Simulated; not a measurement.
# AlH$_{5}$O$_{3}$Si: what the fields show

Input

```
crystal:
  periodic: [false, false, false]
  atoms:
    - {symbol: Al, position_ang: [0.580725, -0.587203, 0.922654]}
    - {symbol: O, position_ang: [0.123989, -2.007779, 1.723513]}
    - {symbol: O, position_ang: [2.006921, 0.202230, 1.375240]}
    - {symbol: O, position_ang: [-0.355531, 0.065509, -0.322389]}
    - {symbol: Si, position_ang: [-0.927460, 1.017114, -1.535817]}
    - {symbol: H, position_ang: [-0.665198, -2.514652, 1.529295]}
    - {symbol: H, position_ang: [2.583652, -0.114953, 2.071664]}
    - {symbol: H, position_ang: [-2.100902, 0.355623, -2.184202]}
    - {symbol: H, position_ang: [-1.368447, 2.342843, -1.003244]}
    - {symbol: H, position_ang: [0.122252, 1.241259, -2.576704]}
basis:
  gaussian: {orbitals: def2-TZVP, initial_orbitals: start.molden}
hamiltonian: {xc: pbe0, dispersion: d4}
scf: {omitted_lower_state_checks: [starts]}
output: {forces: true, orbitals: {seedname: orbitals}}
```

Launched as:

```sh
dft run in.yaml --threads 2 --pin off --events-out ev --progress --plain --max-ram 32768MiB --backend cpu
```

Geometry: PBE0-D4/def2-SVP.

Level of theory: RKS PBE0-D4/def2-TZVP.

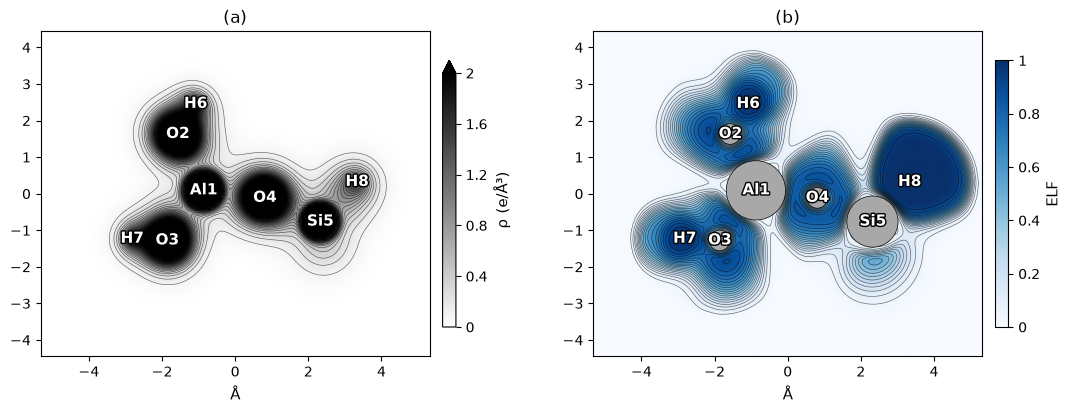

Figure 1. (a) electron density; (b) ELF on the plane of atoms Al1, O3 and H7. Grey discs cover the atomic cores in the ELF map.

### What does the map show?

Atoms in the plane: Al, O, Si and H. Si–O (1.64 Å): ρ is about 1.1 e/Å³ halfway; the ELF peaks at about 0.85 between the atoms, as expected for a shared but strongly polarised pair. Al–O (1.69 Å): the density is about 0.89 e/Å³ at the midpoint; the ELF peaks at about 0.85 in the valence shell of O, 0.6 Å from its nucleus, and is about 0.45 at the midpoint. O–H (0.96 Å): ρ at the midpoint is about 3.8 e/Å³; the ELF climbs to about 1 towards the hydrogen, as it does in any bond to H; a covalent bond by its length. Si–H (1.49 Å): ρ is about 0.81 e/Å³ halfway; the ELF climbs to about 1 towards the hydrogen. The ELF also peaks beside O3, O4 and O2, away from the bonds: lone-pair regions.

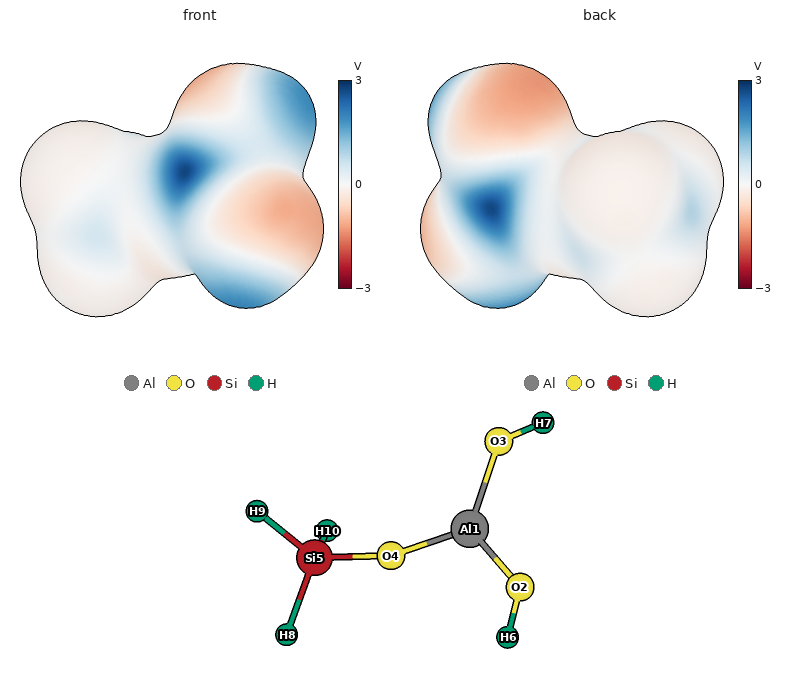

Figure 2. The electrostatic potential painted on the density surface at 0.001 e/bohr³, seen from the front and from behind; the colour scale runs from red (negative) to blue (positive). The bare structure is drawn below in the same view.

### Describe the electrostatic potential map.

The most negative region (about −1.3 V, or −30 kcal/mol for a unit charge) lies over O3, the most positive (about +2.5 V, or +58 kcal/mol for a unit charge) over Al1. O3 is a likely acceptor of a hydrogen bond.

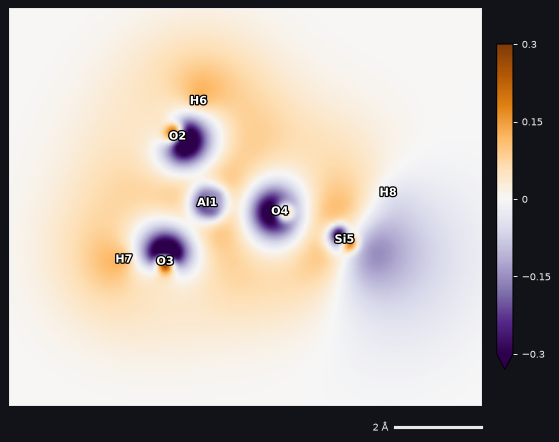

Figure 3. One frontier orbital on the plane of atoms O3, Al1 and O4 (values in Å⁻³ᐟ²; the overall sign is arbitrary).

### Which orbital is it: HOMO or LUMO?

The LUMO, at −0.68 eV. It lies mainly on Al1 (about 50 %), Si5 (about 15 %), O2 (about 10 %), O3 (about 5 %) and O4 (about 5 %).

Time and hardware: the PBE0-D4/def2-TZVP single point behind this (10 atoms in its input) took 4.4 s of wall time on 2 threads of AMD EPYC 7R13. The host was shared, and the program was a development build.
